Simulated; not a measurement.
# Pair distribution of amorphous 84HfO₂–16La₂O₃ (mol %)

Amorphous 84HfO₂–16La₂O₃ (mol %) at 7.64 g/cm³. The cell comes from a melt at 5000 K, run with the pair potential of Pedone and co-workers (2006) and cooled to 300 K at 50 K/ps; then Hf took the place of Zr and La took the place of Nd. After that the atoms were relaxed with PBE in the fixed cell. The density is an input, not a result. At this density PBE finds a pressure of −5.3 GPa: the cell would rather shrink. g(r) compares the number of pairs at each distance with that of a uniform spread of atoms; distances are smeared by 0.07 Å.

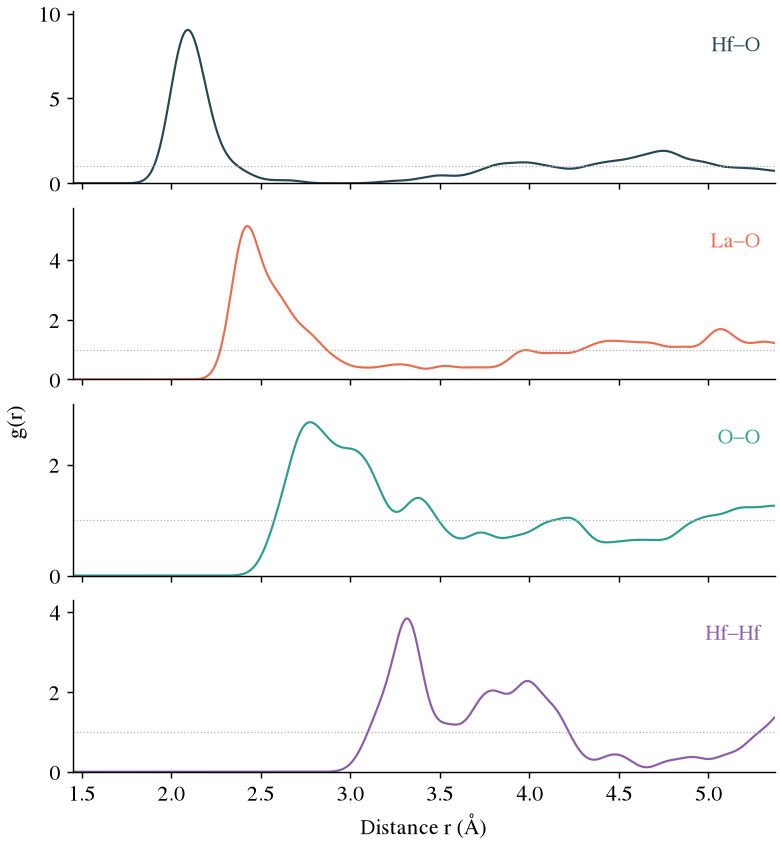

The Hf–O bonds average 2.15 Å, with a spread of 0.13 Å, and no Hf–O pair lies between 2.68 and 3.20 Å, so neighbours can be counted without a choice of cutoff: 6.05 for each Hf atom on average. g(r) of La–O peaks at 2.4 Å. Counted to 3.1 Å, a La atom has 6.8 O neighbours on average, and 0.1 Å less or more makes that 6.5 or 6.9. Beyond 5.4 Å, half the width of the box, the cell's own copies would show.

Values given without a source come from calculations.

Measured cost: 45 s on 4 threads of AMD EPYC 9B45 (Zen 5), shared host (relaxation of atoms, PBE, La8Hf21O54, 83 atoms, k-mesh 1×1×1, cutoff 420 eV).
